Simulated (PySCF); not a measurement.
**C4H4Si: density, localisation and related maps**

```xyz
9

Si   -0.7758   -0.0133   -0.5367
C    -0.7361   -0.0241    1.2955
C    -0.7278   -0.0380    2.5117
H    -0.7210   -0.0484    3.5875
C     0.9334    0.0110   -1.1964
C     2.0678    0.0305   -1.6350
H     3.0708    0.0482   -2.0238
H    -1.5022    1.1996   -1.0066
H    -1.4762   -1.2349   -1.0218
```

Geometry: PBE0-D3(BJ)/def2-SVP.

All numbers below come from PBE0/pcSseg-1, SCF density, gas phase, non-relativistic in PySCF 2.14.0.

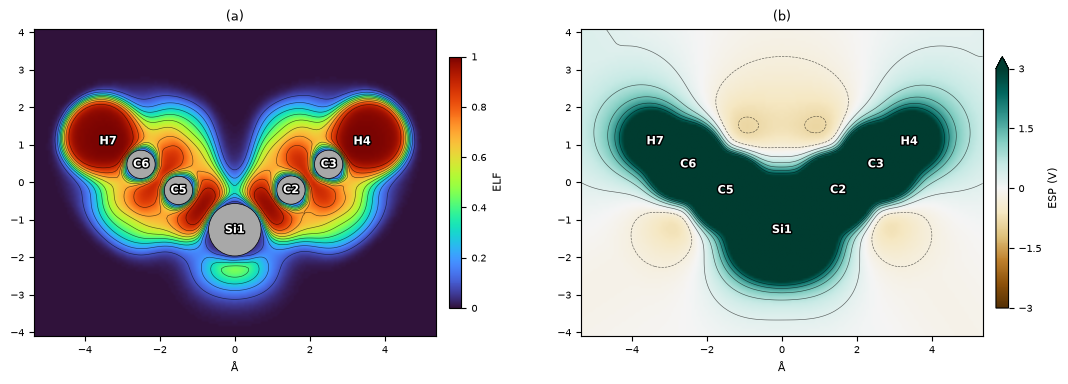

Figure 1. (a) ELF; (b) molecular electrostatic potential on the plane of atoms C2, Si1 and C5. Grey discs cover the atomic cores in the ELF map.

> Interpret the plot.

- The section cuts through Si, C and H sites.
- C–C (1.22 Å): the ELF peaks at about 0.85 between the atoms (a short, multiple covalent bond).
- C–Si (1.83 Å): the ELF peaks at about 0.95 between the atoms (a shared electron pair).
- C–H (1.08 Å): the ELF climbs to about 1 towards the hydrogen, as it does in any bond to H: a covalent bond by its length.
- In this plane, outside the dense part of the molecule, the potential is most negative (−0.9 V) near C2 and C5.

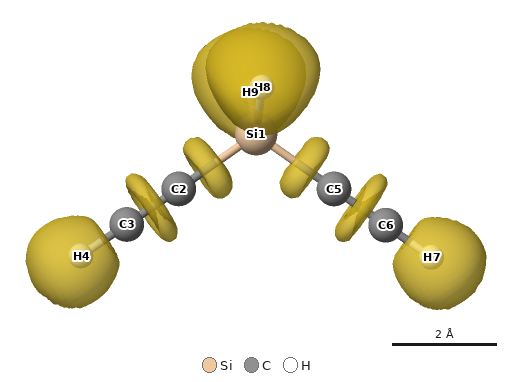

Figure 2. Isosurface of the ELF at 0.85 (yellow), seen across its widest extent. Core shells and regions of very low density are left out.

> Describe the localisation domains.

The ELF exceeds this value in two regions between bonded C–C atoms (shared pairs), two regions between bonded C–Si atoms (shared pairs) and four regions around hydrogen nuclei.

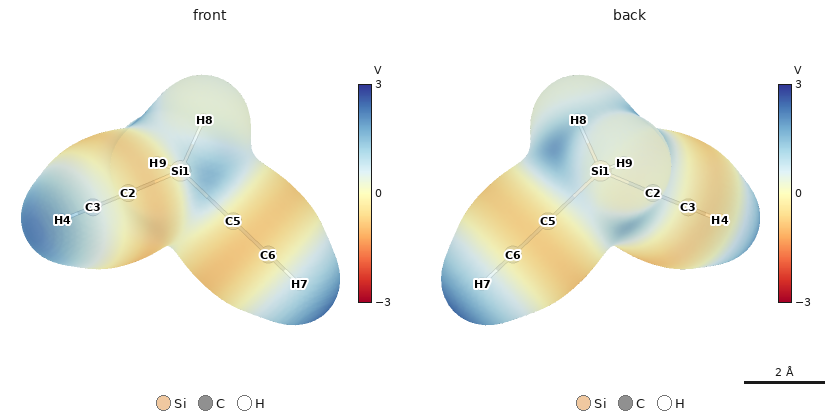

Figure 3. The molecular electrostatic potential painted on the density surface at 0.004 e/bohr³, seen from the front and from behind; red is negative and blue positive.

> Describe the electrostatic potential map.

The most negative region (about −0.9 V) lies over C2, C3, C5 and C6, the most positive (about +2.4 V) over H4 and H7.

> How polar is the molecule by this calculation?

Its dipole moment is 0.59 D.

Time and hardware: the PBE0/pcSseg-1 NMR shielding run behind this (9 atoms in its input) took 34 s of wall time on one thread of Intel Xeon at 2.5 GHz, with a peak memory of 0.51 GiB. The host was shared with other jobs, which can slow a run.
